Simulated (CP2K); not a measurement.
# Formylcyclopropane: bond lengths and angles

Formylcyclopropane (C₄H₆O), its geometry optimised with PBE in CP2K. Hydrogen atoms carry no label.

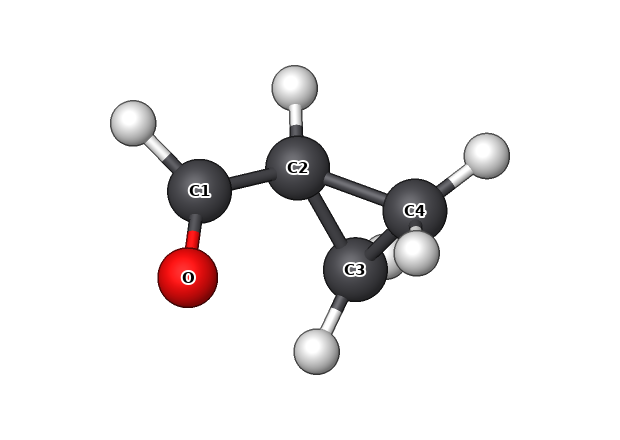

The atoms other than hydrogen don't lie in one plane. Among the bonds without hydrogen the shortest is an O–C bond with 1.228 Å, the longest a C–C bond with 1.534 Å.

| bond | length (Å) |
| --- | --- |
| O–C1 | 1.228 |
| C1–C2 | 1.480 |
| C2–C3 | 1.532 |
| C2–C4 | 1.534 |
| C3–C4 | 1.488 |

```
   angle  degrees
 O–C1–C2    124.7
C1–C2–C3    117.7
C1–C2–C4    117.9
C3–C2–C4     58.1
C2–C3–C4     61.0
C2–C4–C3     60.9
```

Cost of the run (CP2K, relaxation, PBE, C4H6O, 11 atoms, basis TZV2P-MOLOPT): 3.5 min of wall time on 2 threads of Arm Neoverse V1, shared host.
